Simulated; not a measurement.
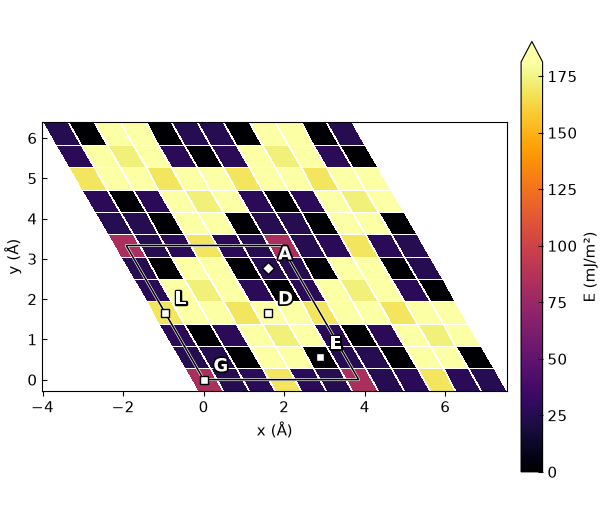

A bilayer of two Si sheets of the honeycomb type, the upper one turned by 180 degrees about the normal (4 atoms in the cell). The upper layer of a bilayer is slid over the lower one; relaxed at each slide: the heights of all atoms; the origin of the map has Si4 above Si1. Places are given modulo a cell vector. The map is drawn in real space over the plane of the slide. Grid: 6 × 6 points; 7 points were computed and 29 follow by symmetry. Energies are in mJ/m², from the lowest grid point. All numbers below come from DFT PBE+D3(BJ), scalar-relativistic, plane waves, PAW. Settings: cutoff 420 eV, k-mesh 9×9×1, gaussian smearing 0.1 eV, no spin polarisation.

In the figure: one coloured cell a grid point, the outline of one cell of the 2 × 2 shown, one colour for all values above the top of the scale, lettered points.

### Is D the lowest point of the computed grid?

No. D lies 181 mJ/m² above the lowest grid point, which is at (1/6, 2/6) of the cell vectors.

### Rank the lettered points by energy, lowest first.

E (0 mJ/m²), A (25 mJ/m²), G (83 mJ/m²), L (168 mJ/m²), D (181 mJ/m²).

PAW datasets: the set soft_1.

Cost: the run behind this (4 atoms in its input) needed 6.7 min of wall time on one thread of Arm Neoverse V2. The command was `dft run input.yaml --threads 1 --pin off --max-ram 3072MiB --backend cpu --events-out ev --progress --plain --runs-dir out`. The host was shared with other jobs. The program was a development build.
